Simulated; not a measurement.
**Zr2C(OH)2 MXene monolayer in a perpendicular field**

Wanted: the out-of-plane response of the Zr2C(OH)2 MXene monolayer. A positive field points along +c.

Calculated with an electronic-structure code; plane-wave DFT, PBE-D3(BJ), built-in PAW (set soft_1); PAW set soft_1, in the first sound run; inputs show where later runs differ.

### 1. The structure

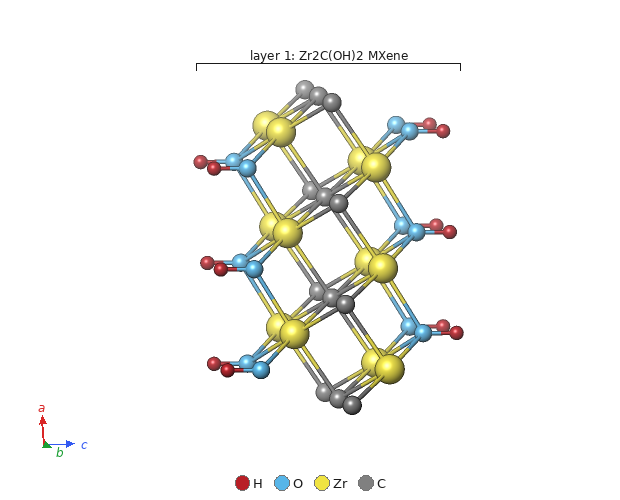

The cell as given, from the side, with the c axis across the page (hydrogen red, oxygen blue, zirconium yellow, carbon grey). 3×2×1 cells are drawn. Some periodic images of atoms are drawn too.

The cell holds 7 atoms: 2 H, 2 O, 2 Zr and 1 C. Cell: a = 3.289 Å, b = 3.289 Å, c = 44.813 Å, α = 90.0°, β = 90.0°, γ = 120.0°. Vacuum lies along c.

### 2. Relaxing the slab

The starting cell is a guess, so the in-plane lattice and the atoms are relaxed first, with the slab cut off from its images along the normal.

input.yaml reads:

```yaml
crystal:
  lattice:
    - [3.289, 0.0, 0.0]
    - [-1.6445, 2.848357553, 0.0]
    - [0.0, 0.0, 44.8129467943]
  atoms:
    - { symbol: H, position: [0.3333333333, 0.6666666667, 0.4228688662] }
    - { symbol: O, position: [0.3333333333, 0.6666666667, 0.4447375463] }
    - { symbol: Zr, position: [0.6666666667, 0.3333333333, 0.4710406955] }
    - { symbol: C, position: [0.0, 0.0, 0.5] }
    - { symbol: Zr, position: [0.3333333333, 0.6666666667, 0.5289593045] }
    - { symbol: O, position: [0.6666666667, 0.3333333333, 0.5552624537] }
    - { symbol: H, position: [0.6666666667, 0.3333333333, 0.5771311338] }
  periodic: [true, true, false]
kpoints:
  mp_grid: { grid: [12, 12, 1] }
hamiltonian:
  xc: pbe
  dispersion: d3bj
  pseudopotentials: { kind: paw, paw: { folder: soft_1 } }
scf:
  occupations: { method: fermi_dirac, width: 0.05 }
  convergence: { dr2_threshold: 1.0e-09 }
relax:
  f_tol: 0.004
  max_steps: 90
  cell: {}
output:
  write_potential: true
  write_density: true
  volumetric_format: npy
```

Launch:

```console
$ dft run input.yaml --threads 4 --pin off --max-ram 6144MiB --backend cpu --events-out ev --progress --plain --runs-dir out
```

Numbers of over 12 decimals in the logs are rounded to 6 here.

What it wrote:

```text
Warning: relax.cell: scf.convergence.dr2_threshold = 1e-9 eV is looser than the 2.44714371352e-10 eV advised for a relaxation that steers and ends on the stress (1e-10 eV for each atom of the cell: 7, times the square of relax.cell.stress_2d_tol = 0.05 N/m over 16.9 Å (the atoms' height at the walk's start and 5 Å past either face), 2.956e-2 GPa, over a crystal's default 0.05). What an SCF threshold leaves in a stress goes as its square root, and in the free energy as the threshold itself, and one threshold admits the most on a small cell: [figures from the program's tests cut] Set scf.convergence.dr2_threshold to 2.44714371352e-10 eV or tighter. [rest of the remark cut]
Engine: dft, aarch64-unknown-linux-gnu
Pseudopotentials: kind: paw
Pseudopotential: H, paw, valence charge 1, recommended cutoff 420 eV (normal), soft_1/H.paw
Pseudopotential: O, paw, valence charge 6, recommended cutoff 420 eV (normal), soft_1/O.paw
Pseudopotential: Zr, paw, valence charge 12, recommended cutoff 420 eV (normal), soft_1/Zr.paw
Pseudopotential: C, paw, valence charge 4, recommended cutoff 420 eV (normal), soft_1/C.paw
Functional definition: PBE
  parameter kappa = 0.804
  parameter beta = 0.066725
  exchange = pbe_x(kappa = kappa, mu = beta*pi^2/3)
  correlation = pbe_c(beta = beta)
Crystal: 7 atoms, lattice volume = 419.819 Å³
Basis set: ecut = 420 eV, 8369 PW (Γ), exchange–correlation on 48×48×600 points (8 copies of the dense FFT grid, shifted against one another)
Bands: 28, of which v1, the nominal top of the filled ones, is band 21 counted from 1 (20 counted from 0)
Symmetry: 12 space group operations
Space group: P-3m1 (ITA 164), of the structure as read, at distance tolerance 7.5e-5 Å
k-points: 19 of 144
Non-local potential: H, projectors of the file, l = 0: 2, l = 1: 1
Non-local potential: O, projectors of the file, l = 0: 2, l = 1: 2, l = 2: 1
Non-local potential: Zr, projectors of the file, l = 0: 3, l = 1: 2, l = 2: 2, l = 3: 1
Non-local potential: C, projectors of the file, l = 0: 2, l = 1: 2, l = 2: 1
PAW form: soft (Blöchl's): semilocal exchange-correlation on the pseudo side does not see the compensation charge
PAW one-centre angular grid: H, 110 points (default); XC on 64 Gauss nodes
PAW one-centre angular grid: O, 110 points (default); XC on 64 Gauss nodes
PAW one-centre angular grid: Zr, 590 points (default); XC on 64 Gauss nodes
PAW one-centre angular grid: C, 110 points (default); XC on 64 Gauss nodes
Initial density: superposition of atomic densities (neutral atoms: chi_scale 0, normalization atom)
Initial wavefunctions: pseudopotential atomic-orbital guess
Functional: x = pbe(κ = 0.804, μ = 0.219515), c = pbe(β = 0.066725)
SCF iter   1: F=—  HF=-9799.442297 eV  |F-HF|=—  |Δ(HF+E_count)|=         —  Δρ=6.36e-2  dr2=3.21e1  ethr=3.10e-3  ⟨swp⟩=12.7  Hψ=3958  notcnv=0  defer=3
preconditioner: auto → LDOS  [metal: Δε(μ)=0.131 eV  Ē_g=10.432 eV  σ=0.050 eV  W_gap=0.48  n_scr=26 (ndim 8)  ℏωp=8.5 eV  f_vac=0.785  D(μ)=0.94/eV (n_scr^D=8)  β→1.0]
SCF iter   2: F=—  HF=-9865.961166 eV  |F-HF|=—  |Δ(HF+E_count)|=    6.65e1  Δρ=1.68e-1  dr2=6.81e3  ethr=3.10e-3  ⟨swp⟩=18.1  Hψ=15580  notcnv=0  defer=6  recentre
automatic band count: the SCF goes on with 35 bands, as 28 were too few: the levels above may hold too much charge
SCF iter   3: F=—  HF=-9795.706916 eV  |F-HF|=—  |Δ(HF+E_count)|=    7.03e1  Δρ=3.80e-2  dr2=1.78e1  ethr=3.10e-3  ⟨swp⟩=22.7  Hψ=9282  notcnv=0  defer=116
SCF iter   4: F=—  HF=-9793.411930 eV  |F-HF|=—  |Δ(HF+E_count)|=    2.29e0  Δρ=2.29e-2  dr2=8.98e0  ethr=3.10e-3  ⟨swp⟩=8.2  Hψ=2424  notcnv=0  defer=120
SCF iter   5: F=—  HF=-9792.477223 eV  |F-HF|=—  |Δ(HF+E_count)|=   9.35e-1  Δρ=6.91e-3  dr2=2.72e0  ethr=3.10e-3  ⟨swp⟩=8.1  Hψ=2131  notcnv=0  defer=121
SCF iter   6: F=—  HF=-9792.473009 eV  |F-HF|=—  |Δ(HF+E_count)|=   4.21e-3  Δρ=3.16e-3  dr2=2.22e0  ethr=3.10e-3  ⟨swp⟩=5.7  Hψ=1324  notcnv=0  defer=129
SCF iter   7: F=—  HF=-9792.389003 eV  |F-HF|=—  |Δ(HF+E_count)|=   8.40e-2  Δρ=1.88e-3  dr2=1.86e0  ethr=3.10e-3  ⟨swp⟩=3.3  Hψ=802  notcnv=0  defer=121
SCF iter   8: F=—  HF=-9792.134827 eV  |F-HF|=—  |Δ(HF+E_count)|=   2.54e-1  Δρ=1.30e-3  dr2=1.50e0  ethr=3.10e-3  ⟨swp⟩=3.1  Hψ=722  notcnv=0  defer=119
SCF iter   9: F=—  HF=-9791.979061 eV  |F-HF|=—  |Δ(HF+E_count)|=   1.56e-1  Δρ=1.11e-3  dr2=1.25e0  ethr=3.10e-3  ⟨swp⟩=2.8  Hψ=689  notcnv=0  defer=113
SCF iter  10: F=—  HF=-9791.818310 eV  |F-HF|=—  |Δ(HF+E_count)|=   1.61e-1  Δρ=1.39e-3  dr2=7.72e-1  ethr=2.98e-3  ⟨swp⟩=4.6  Hψ=960  notcnv=0  defer=119
SCF iter  11: F=—  HF=-9791.472902 eV  |F-HF|=—  |Δ(HF+E_count)|=   3.45e-1  Δρ=1.34e-3  dr2=3.82e-1  ethr=1.84e-3  ⟨swp⟩=5.6  Hψ=1366  notcnv=0  defer=111
SCF iter  12: F=—  HF=-9791.166399 eV  |F-HF|=—  |Δ(HF+E_count)|=   3.07e-1  Δρ=9.74e-4  dr2=1.42e-2  ethr=9.09e-4  ⟨swp⟩=7.7  Hψ=1680  notcnv=0  defer=107
SCF iter  13: F=—  HF=-9791.171075 eV  |F-HF|=—  |Δ(HF+E_count)|=   4.68e-3  Δρ=3.95e-4  dr2=3.48e-3  ethr=3.38e-5  ⟨swp⟩=7.0  Hψ=1729  notcnv=0  defer=95
SCF iter  14: F=—  HF=-9791.172103 eV  |F-HF|=—  |Δ(HF+E_count)|=   1.03e-3  Δρ=4.57e-4  dr2=7.80e-3  ethr=8.29e-6  ⟨swp⟩=4.5  Hψ=1409  notcnv=0  defer=99
SCF iter  15: F=—  HF=-9791.171661 eV  |F-HF|=—  |Δ(HF+E_count)|=   4.43e-4  Δρ=1.65e-4  dr2=5.12e-4  ethr=8.29e-6  ⟨swp⟩=3.6  Hψ=1013  notcnv=0  defer=87
SCF iter  16: F=—  HF=-9791.171661 eV  |F-HF|=—  |Δ(HF+E_count)|=   1.82e-8  Δρ=4.78e-5  dr2=2.41e-5  ethr=1.22e-6  ⟨swp⟩=3.7  Hψ=983  notcnv=0  defer=89
SCF iter  17: F=—  HF=-9791.171632 eV  |F-HF|=—  |Δ(HF+E_count)|=   2.89e-5  Δρ=3.34e-5  dr2=3.31e-5  ethr=5.74e-8  ⟨swp⟩=3.8  Hψ=1295  notcnv=0  defer=86
SCF iter  18: F=—  HF=-9791.171624 eV  |F-HF|=—  |Δ(HF+E_count)|=   8.09e-6  Δρ=5.82e-6  dr2=2.88e-7  ethr=5.74e-8  ⟨swp⟩=3.2  Hψ=872  notcnv=0  defer=88
SCF iter  19: F=—  HF=-9791.171455 eV  |F-HF|=—  |Δ(HF+E_count)|=   1.68e-4  Δρ=2.16e-6  dr2=8.55e-8  ethr=6.86e-10  ⟨swp⟩=3.8  Hψ=1420  notcnv=0  defer=84
SCF iter  20: F=—  HF=-9791.171455 eV  |F-HF|=—  |Δ(HF+E_count)|=   2.21e-8  Δρ=1.17e-6  dr2=1.57e-8  ethr=2.04e-10  ⟨swp⟩=2.8  Hψ=931  notcnv=0  defer=82
SCF iter  21: F=-9791.171455 eV  HF=-9791.171455 eV  |F-HF|=3.67e-9  |Δ(HF+E_count)|=   1.36e-8  Δρ=2.70e-7  dr2=7.98e-10  ethr=2.38e-12  ⟨swp⟩=11.8  Hψ=5168  notcnv=0
SCF 1 converged in 21 iterations: F = -9791.171455 eV  dr2 = 7.98e-10
  greatest PAW one-centre occupation: 0.997 electrons in one spin orbital (limit 2), on the Zr atom at site 4 (counted from 0), in its partial waves of l = 0
[...]
SCF iter  10: F=—  HF=-9791.529455 eV  |F-HF|=—  |Δ(HF+E_count)|=   4.27e-8  Δρ=1.39e-6  dr2=8.05e-9  ethr=1.71e-9  ⟨swp⟩=2.1  Hψ=695  notcnv=0  defer=107
SCF iter  11: F=—  HF=-9791.529455 eV  |F-HF|=—  |Δ(HF+E_count)|=   2.98e-8  Δρ=4.38e-7  dr2=5.24e-9  ethr=1.92e-11  ⟨swp⟩=3.5  Hψ=1253  notcnv=0  defer=107
SCF iter  12: F=-9791.529455 eV  HF=-9791.529455 eV  |F-HF|=1.20e-10  |Δ(HF+E_count)|=   7.29e-9  Δρ=1.92e-7  dr2=6.00e-10  ethr=2.38e-12  ⟨swp⟩=10.0  Hψ=4681  notcnv=0
SCF 3 converged in 12 iterations: F = -9791.529455 eV  dr2 = 6.00e-10
relax step   3: F+E_penalty+E_count = -9791.52945471 eV  Δ(F+E_penalty+E_count) = -1.031e-1 eV  max|allowed force component| = 1.581e-1 eV/Å  Δτ_max = 0.0881 Å  P = +0.399 N/m  Ω = 414.457 Å³  energy of the carried Pulay correction = +1.884e-3 eV  fix = [c, alpha, beta]  reactions: c +0.000 N/m  (12 SCF iters, accepted)
[...]
relax step   4: F+E_penalty+E_count = -9791.53813813 eV  Δ(F+E_penalty+E_count) = -8.683e-3 eV  max|allowed force component| = 1.305e-1 eV/Å  Δτ_max = 0.0495 Å  P = +0.029 N/m  Ω = 419.860 Å³  energy of the carried Pulay correction = -1.426e-5 eV  fix = [c, alpha, beta]  reactions: c +0.000 N/m  (11 SCF iters, accepted)
[...]
relax step   5: F+E_penalty+E_count = -9791.53892976 eV  Δ(F+E_penalty+E_count) = -7.916e-4 eV  max|allowed force component| = 5.468e-2 eV/Å  Δτ_max = 0.0045 Å  P = +0.084 N/m  Ω = 420.099 Å³  energy of the carried Pulay correction = -9.795e-5 eV  fix = [c, alpha, beta]  reactions: c +0.000 N/m  (9 SCF iters, accepted)
[...]
relax step   6: F+E_penalty+E_count = -9791.53877420 eV  Δ(F+E_penalty+E_count) = +1.556e-4 eV  max|allowed force component| = 2.895e-3 eV/Å  Δτ_max = 0.0016 Å  P = -0.087 N/m  Ω = 420.770 Å³  energy of the carried Pulay correction = -3.318e-4 eV  fix = [c, alpha, beta]  reactions: c -0.000 N/m  (8 SCF iters, accepted)
[...]
relax step   7: F+E_penalty+E_count = -9791.53889869 eV  Δ(F+E_penalty+E_count) = -1.245e-4 eV  max|allowed force component| = 1.436e-3 eV/Å  Δτ_max = 0.0005 Å  P = -0.005 N/m  Ω = 420.462 Å³  energy of the carried Pulay correction = -2.244e-4 eV  fix = [c, alpha, beta]  reactions: c -0.000 N/m  (6 SCF iters, accepted)
Initial wavefunctions: pseudopotential atomic-orbital guess (no wavefunctions were taken with the density)
iter 1 solved again at ethr=1.21e-7 eV; its pass at ethr=3.10e-3 eV (dr2=5.08e-5 eV) is discarded
SCF iter   1: F=—  HF=-9791.539164 eV  |F-HF|=—  |Δ(HF+E_count)|=         —  Δρ=6.30e-6  dr2=7.24e-8  ethr=1.21e-7  ⟨swp⟩=6.5  Hψ=7608  notcnv=0  defer=1
preconditioner: auto → LDOS  [metal: Δε(μ)=0.013 eV  Ē_g=9.381 eV  σ=0.050 eV  W_gap=0.07  n_scr=26 (ndim 8)  ℏωp=8.5 eV  f_vac=0.794  D(μ)=3.11/eV (n_scr^D=16)  β→1.0]
SCF iter   2: F=—  HF=-9791.539115 eV  |F-HF|=—  |Δ(HF+E_count)|=   4.92e-5  Δρ=2.47e-6  dr2=2.53e-8  ethr=1.72e-10  ⟨swp⟩=5.0  Hψ=2039  notcnv=0
SCF iter   3: F=—  HF=-9791.539113 eV  |F-HF|=—  |Δ(HF+E_count)|=   1.27e-6  Δρ=5.06e-7  dr2=3.92e-9  ethr=6.02e-11  ⟨swp⟩=2.8  Hψ=993  notcnv=0
SCF iter   4: F=—  HF=-9791.539114 eV  |F-HF|=—  |Δ(HF+E_count)|=   8.20e-7  Δρ=4.19e-7  dr2=6.85e-9  ethr=2.38e-12  ⟨swp⟩=22.2  Hψ=5830  notcnv=0
SCF iter   5: F=—  HF=-9791.539114 eV  |F-HF|=—  |Δ(HF+E_count)|=   3.00e-7  Δρ=2.86e-7  dr2=3.66e-9  ethr=9.32e-12  ⟨swp⟩=1.3  Hψ=691  notcnv=0
iter 6 met the thresholds in force, and the SCF goes on: an eigenvalue changes by 1.24 meV, over its tolerance of 1.10 meV (output.eigenvalues, Limitations)
SCF iter   6: F=-9791.539115 eV  HF=-9791.539115 eV  |F-HF|=4.04e-9  |Δ(HF+E_count)|=   1.61e-7  Δρ=8.27e-8  dr2=2.77e-10  ethr=2.38e-12  ⟨swp⟩=13.1  Hψ=4379  notcnv=0
SCF iter   7: F=-9791.539115 eV  HF=-9791.539115 eV  |F-HF|=2.91e-10  |Δ(HF+E_count)|=   3.79e-9  Δρ=2.74e-8  dr2=2.47e-11  ethr=1.00e-12  ⟨swp⟩=8.6  Hψ=3704  notcnv=0
SCF 8 converged in 7 iterations: F = -9791.539115 eV  dr2 = 2.47e-11
relax step   8: F+E_penalty+E_count = -9791.53911459 eV  Δ(F+E_penalty+E_count) = -2.159e-4 eV  max|allowed force component| = 1.446e-3 eV/Å  Δτ_max = 0.0000 Å  P = -0.000 N/m  Ω = 420.462 Å³  fix = [c, alpha, beta]  reactions: c -0.000 N/m  stress off target by 8.42e-5 N/m on what of the cell is left free  SCF on the basis re-selected at this cell (its energy is not comparable with the rows above)  (7 SCF iters)
basis re-selected at this cell: Δ(F+E_penalty+E_count) = -2.159e-4 eV, ΔP = +0.005 N/m vs the last step (what re-selecting the basis moved, of the pressure what is left beyond the Pulay correction that the steps carried, after the strain that the cell walked since its last selection, with what the two solves' SCF thresholds leave and, on support functions, any second-order correction that the steps lacked; it is no m [...]
SCF converged after 7 iterations
an eigenvalue changed by more than its tolerance at an iteration that met the thresholds in force, so the SCF went on 1 time: the last check found none over its tolerance
Free energy (F): -9791.539115 eV
Harris-Foulkes:  -9791.539115 eV  (|F-HF|=2.91e-10)
Internal energy: -9791.516121 eV  (E = F + TS)
E sigma→0 (E₀):  -9791.527618 eV
Entropy (-TS):   -0.022993 eV (-3.285 meV/atom)
Fermi energy:    -2.061582 eV
--- Per-component energies (eV) ---
  E_band       = -830.241037
  E_kinetic    = 1088.673859
  E_local      = -155311.129381  (includes V_loc(G=0)·N_el)
  E_nonlocal   = 277.694958
  E_hartree    = 77016.053003
  E_xc         = -520.043328
  E_vxc        = -632.747850  (∫ρ·V_xc dr)
  E_paw        = -6354.614138  (= ΣΔE_a)
  E_vpaw       = -284.839356  (= ΣTr[D̂ρ^β])
  E_aug_tail   = -0.000602  (compensation charges beyond the density's cutoff)
  E_ewald      = 74013.049220
  E_disp       = -1.199713  (pairwise vdW)
  E_smearing   = -0.022993  (= −TS)
  E_closure    = -0.000000  (closes the sum)
  Σ components = -9791.539115   (vs F -9791.539115, Δ=0.00e0)
--- Forces (eV/Å), atoms counted from 1 ---
  atom   1  H     -0.00000000     0.00000000     0.00029464
  atom   2  O     -0.00000000     0.00000000    -0.00022803
  atom   3  Zr     0.00000000    -0.00000000     0.00144621
  atom   4  C     -0.00000000     0.00000000     0.00000000
  atom   5  Zr    -0.00000000     0.00000000    -0.00144621
  atom   6  O      0.00000000    -0.00000000     0.00022803
  atom   7  H      0.00000000    -0.00000000    -0.00029464
  max |Σ_I F_I| component: 9.25e-18 eV/Å
--- 2D stress c σ (N/m, compression-positive) ---
       -0.000084      -0.000000      -0.000000
       -0.000000      -0.000084       0.000000
       -0.000000       0.000000      -0.000000
  P = ½ c Tr σ = -0.0001 N/m
--- Band table (eV; the first three rows and the last of 19) ---
  k-point 0: bands = [... 17 lower, -6.6327, -4.7721, -4.7721, -2.2636, -2.1289, -1.8251, -1.7716, -1.7716, ... 10 higher]
  k-point 1: bands = [... 17 lower, -6.4544, -5.0502, -4.8250, -2.1565, -2.0581, -2.0444, -1.6489, -1.6127, ... 10 higher]
  k-point 2: bands = [... 17 lower, -6.1481, -5.5988, -4.9204, -2.6688, -1.8216, -1.7856, -1.2263, -1.1727, ... 10 higher]
  k-point 18: bands = [... 17 lower, -6.0028, -6.0028, -5.3567, -1.2601, -0.8610, -0.8610, 0.8754, 0.8754, ... 10 higher]
  the weakly bound empty levels are not read free of the cell's end (no_gap_told)
--- Relaxed structure (7 steps of the walk, 7 accepted, 1 SCFs on fresh bases) ---
  F+E_penalty+E_count = -9791.53911459 eV   max|allowed force component| = 1.446e-3 eV/Å   (the final SCF, on the basis selected at the relaxed cell)
  cell:  # Å, volume = 420.4618 Å³
    - [3.291518, 0, 0]
    - [-1.645759, 2.850538, 0]
    - [0, 0, 44.8129467943]
  atoms:
    - { symbol: H, position: [0.333333, 0.666667, 0.420199] }
    - { symbol: O, position: [0.333333, 0.666667, 0.441915] }
    - { symbol: Zr, position: [0.666667, 0.333333, 0.472303] }
    - { symbol: C, position: [0, 0, 0.500000] }
    - { symbol: Zr, position: [0.333333, 0.666667, 0.527697] }
    - { symbol: O, position: [0.666667, 0.333333, 0.558085] }
    - { symbol: H, position: [0.666667, 0.333333, 0.579801] }
```

Run time: 34 s. Hardware: 4 threads of Arm Neoverse V2, shared host; peak memory 0.91 GiB; 2.2 min of CPU time.

Relaxation path:

```tsv
step	energy less that of the first step (eV)	largest force component (eV/Å)	volume (Å³)
1	0.0000	2.6886	419.82
2	-0.2549	1.7907	417.91
3	-0.3580	0.1581	414.46
4	-0.3667	0.1305	419.86
5	-0.3675	0.0547	420.10
6	-0.3673	0.0029	420.77
7	-0.3674	0.0014	420.46
8*	-0.3677	0.0014	420.46
```

Relaxation steps marked * repeat the geometry before them on a plane-wave basis chosen anew for their cell, so energy and pressure can jump there.

Forces are held to the 12 operations that the run works with; a distortion that breaks them can't arise in this run.

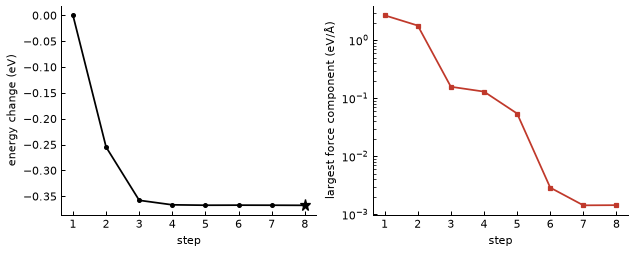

Energy and largest force along the relaxation. Stars mark steps on a basis chosen anew.

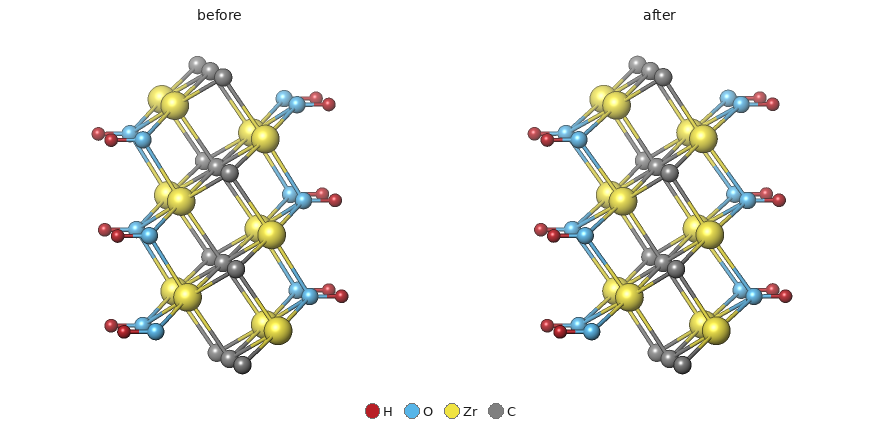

The structure before and after the relaxation, drawn at the same scale.

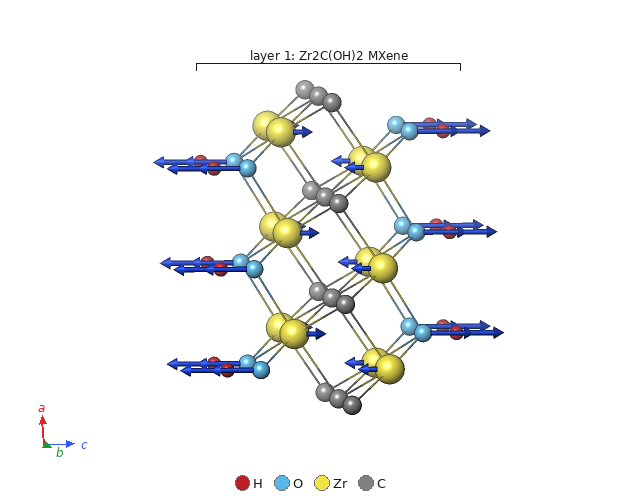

Displacements in the relaxation, exaggerated, measured against the changing cell; the longest in the cell stands for 0.13 Å. 3×2×1 cells are drawn. Some periodic images of atoms are drawn too.

```tsv
cell as run	before	after	change
a (Å)	3.289	3.292	+0.1 %
b (Å)	3.289	3.292	+0.1 %
```

The atoms that moved most (Å, along periodic axes as changes of fractional coordinates times the final cell, across vacuum about the mean position):

```tsv
atom	dx	dy	dz	length
O2	0.000	0.000	-0.126	0.126
O6	0.000	0.000	0.126	0.126
H1	0.000	0.000	-0.120	0.120
H7	0.000	0.000	0.120	0.120
Zr5	0.000	0.000	-0.057	0.057
Zr3	0.000	0.000	0.057	0.057
```

Final coordinates:

```cif
data_structure
_symmetry_space_group_name_H-M 'P 1'
_symmetry_Int_Tables_number 1
_cell_length_a 3.2915
_cell_length_b 3.2915
_cell_length_c 44.8129
_cell_angle_alpha 90.000
_cell_angle_beta 90.000
_cell_angle_gamma 120.000
_cell_volume 420.46
loop_
_atom_site_label
_atom_site_type_symbol
_atom_site_fract_x
_atom_site_fract_y
_atom_site_fract_z
_atom_site_occupancy
H1 H 0.33333 0.66667 0.42020 1
O2 O 0.33333 0.66667 0.44191 1
Zr3 Zr 0.66667 0.33333 0.47230 1
C4 C 0.00000 0.00000 0.50000 1
Zr5 Zr 0.33333 0.66667 0.52770 1
O6 O 0.66667 0.33333 0.55809 1
H7 H 0.66667 0.33333 0.57980 1
```

Numbers from this step:

- energy at zero smearing: -9791.5276 eV

The lattice constant a goes from 3.289 to 3.292 Å.

(Continued in part 2 of 3.)

[Logs are printed without paths, hosts, clocks, repeated set-up lines and the standing remarks that a program may print on its own settings, such as how far it seeks lower states.]

[Hosts, paths, dates, database ids (printed as entryN), source tags and the programs' standing remarks are cut or masked in the printed files.]

[Maps of the electrostatic potential energy from the program leave out the sawtooth potential of an applied field or a dipole correction, so their vacuum need not be flat; planar profiles and work functions include it.]
